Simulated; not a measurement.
ClH₃NOSi (SMILES N[Si](O)Cl) (doublet)

Input file:

```
crystal:
  periodic: [false, false, false]
  atoms:
    - symbol: Cl
      position_ang: [-1.578385, -1.486854, 0.132728]
    - symbol: N
      position_ang: [0.246676, 0.923011, -0.193351]
    - symbol: O
      position_ang: [0.910799, -0.737841, 1.908360]
    - symbol: Si
      position_ang: [0.378107, -0.727387, 0.336069]
    - symbol: H
      position_ang: [-0.324620, 1.123857, -1.008126]
    - symbol: H
      position_ang: [1.089272, 1.490127, -0.197643]
    - symbol: H
      position_ang: [0.507209, -0.069914, 2.488138]
basis:
  gaussian:
    orbitals: def2-TZVPD
magnetization:
  spin_polarized: true
  initial_magnetization: 1
hamiltonian:
  xc: pbe0
output: {forces: true, orbitals: {seedname: orbitals}}
```

Launched as:

```sh
dft run input.yaml --threads 1 --pin off --max-ram 2610MiB --events-out events.jsonl --progress --plain --runs-dir runs
```

Geometry: B3LYP/6-31G*.

All numbers below come from an electronic-structure code, isolated molecule in a Gaussian basis; Kohn-Sham density functional theory, functional PBE0.

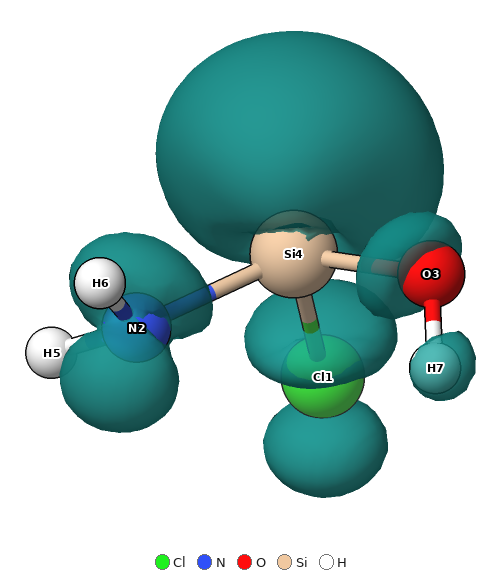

Figure 1. Isosurface of the spin density (α minus β) at +0.02 e/Å³ (teal), seen from one side.

> Where is the unpaired spin?

The unpaired spin (1 electron) lies mostly on Si4 (about 0.7), N2 (about 0.1) and Cl1 (about 0.1), in electrons by Hirshfeld's partition.

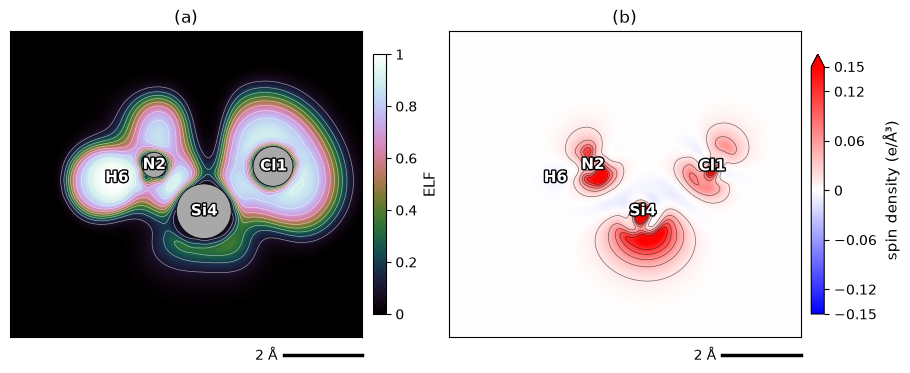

Figure 2. (a) electron localisation function; (b) spin density (α minus β) on the plane of atoms Cl1, Si4 and N2. Grey discs cover the atomic cores in the ELF map.

> Read the bonding off the picture.

The plane passes through Cl, N, Si and H nuclei.
Si–N (1.74 Å): the ELF peaks at about 0.90 between the atoms, as expected for a shared but strongly polarised pair.
Si–Cl (2.11 Å): the ELF peaks at about 0.85 between the atoms: a shared but strongly polarised pair.
N–H (1.02 Å): the ELF climbs to about 1 towards the hydrogen, as it does in any bond to H (an ordinary covalent bond to hydrogen).
The ELF also peaks beside Cl1, away from the bonds: non-bonding electrons, paired or unpaired.

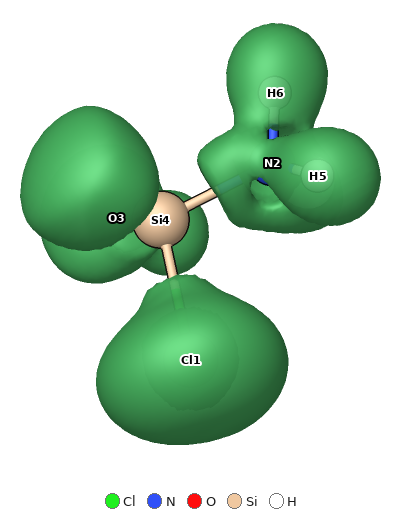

Figure 3. Isosurface of the ELF at 0.75 (green), seen at an oblique angle. Only the valence region is drawn (cores and ρ < 0.01 e/Å³ removed).

> Where are the electrons localised?

The surface consists of one region on Cl in which the atom's valence shell and bonds are merged, one lobe on Si, pointing away from the bonds (non-bonding electrons), one joined region spread over several atoms (H, N), in which their bonds and any lone pairs are merged and one joined region spread over several atoms (H, O), in which their bonds and any lone pairs are merged. Along the contacts the grid gives the following. Si–O (1.66 Å): the ELF peaks at about 0.90 between the atoms; a polar covalent bond.

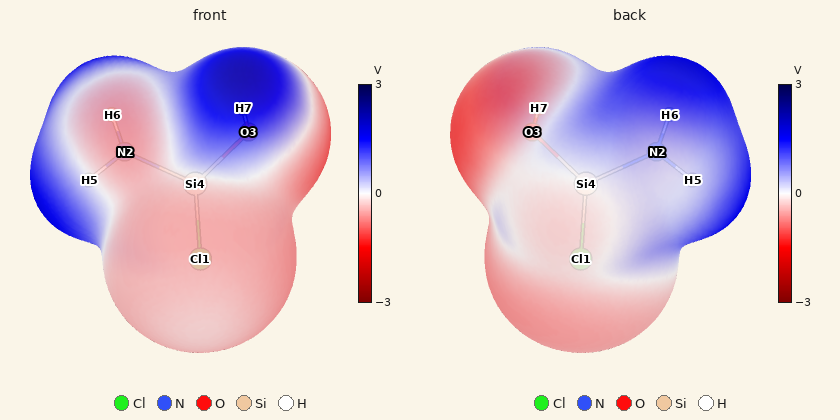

Figure 4. The molecular electrostatic potential painted on the density surface at 0.001 e/bohr³, seen from the front and from behind; the colour scale runs from red (negative) to blue (positive).

> Describe the electrostatic potential map.

The most negative region (about −1.1 V) lies over O3, the most positive (about +2.0 V) over H7. O3 is a likely acceptor of a hydrogen bond.

> How polar is the molecule by this calculation?

Its dipole moment is 2.79 D.

Run time: the run behind this (7 atoms in its input) took 12 s on one thread of Arm Neoverse V2. The host was shared with other jobs. The program was a development build.
